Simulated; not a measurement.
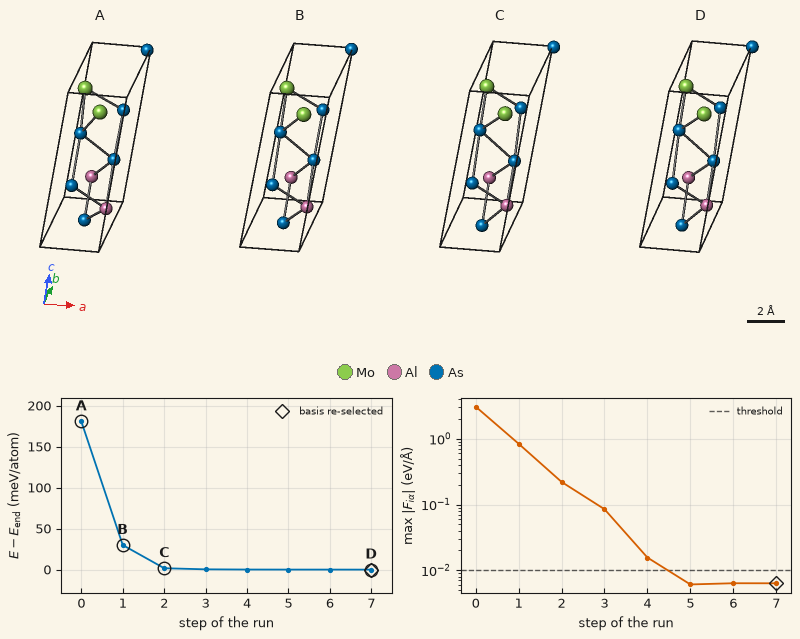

Frames of a relaxation of a crystal of AlMoAs3 (built on the BiSbTe3-160 type type), marked on the history of the run. A ball-and-stick model of the cell of the calculation, reduced to other axes, seen from a free direction. Lengths and directions refer to the drawn axes.

Case: shaken.

Level of theory: DFT, PBEsol, plane waves, PAW. Settings: plane-wave cutoff 420 eV; k-point mesh 6 × 4 × 6; occupations fermi dirac; smearing width 0.05 eV; no spin polarisation; cell and atoms relaxed; force threshold 0.01 eV/Å; at most 120 steps.

What happens along the run?

Answer. After 6 accepted moves (7 points after the start) the energy has fallen by 181 meV per atom. Largest force component: 3.1 eV/Å at the start, 0.0063 eV/Å at the end. Pressure: 4.64 GPa at the start and 0.01 GPa at the end. At 1 point the geometry stayed and the basis and grid were re-selected for the new cell (energy shift of less than 0.05 meV per atom at most each time). The atom that moves furthest relative to the cell is an As atom (0.31 Å along [−1 −3 −2]). Largest moves by element: As 0.31 Å, Mo 0.26 Å, Al 0.21 Å. Cell: a 3.258 → 3.297 Å (+1.2 %), b 5.744 → 5.682 Å (−1.1 %), c 9.405 → 9.494 Å (+0.9 %), α 84.5° → 84.2°, β 80.4° → 80.0°, γ 88.9° → 90.0°. Volume +0.9 %. Near-neighbour distances that change, for instance: As–As 3.810 → 3.285 Å, As–As 2.875 → 3.285 Å, As–Mo 2.928 → 2.537 Å, As–Mo 2.193 → 2.537 Å. Among the angles between lasting bonds that change: Mo–As–Al 85.3° → 102.6°, As–Al–As 90.6° → 74.9°, Al–As–Mo 162.3° → 177.2°. Within 0.06 Å the space group is P1 at the start and R3m at the end; at a tighter tolerance small leftover displacements or strains of the cell lower it. The run took 6.3 min on 2 threads of Arm Neoverse V1, with other jobs on the host, peak memory 0.94 GiB. From step 0 to 1: As and Mo atoms move most (0.19 Å), energy −151 meV per atom. From step 1 to 2: an As atom moves most (0.17 Å), volume +1.5 %, energy −28.3 meV per atom. From step 2 to 7: an As atom moves most (0.08 Å), volume −0.8 %, energy −1.7 meV per atom.

```
step  E − E(0), meV/atom  largest force component, eV/Å  pressure, GPa  volume, Å³/atom                      note
   0                0.00                         3.0748           4.64           17.274                          
   1             -150.77                         0.8397           1.21           17.290                          
   2             -179.03                         0.2206           0.01           17.555                          
   3             -180.38                         0.0849          -0.32           17.478                          
   4             -180.64                         0.0156           0.16           17.406                          
   5             -180.69                         0.0061          -0.02           17.431                          
   6             -180.70                         0.0064           0.00           17.423                          
   7             -180.73                         0.0063           0.01           17.423  same geometry, new basis
```
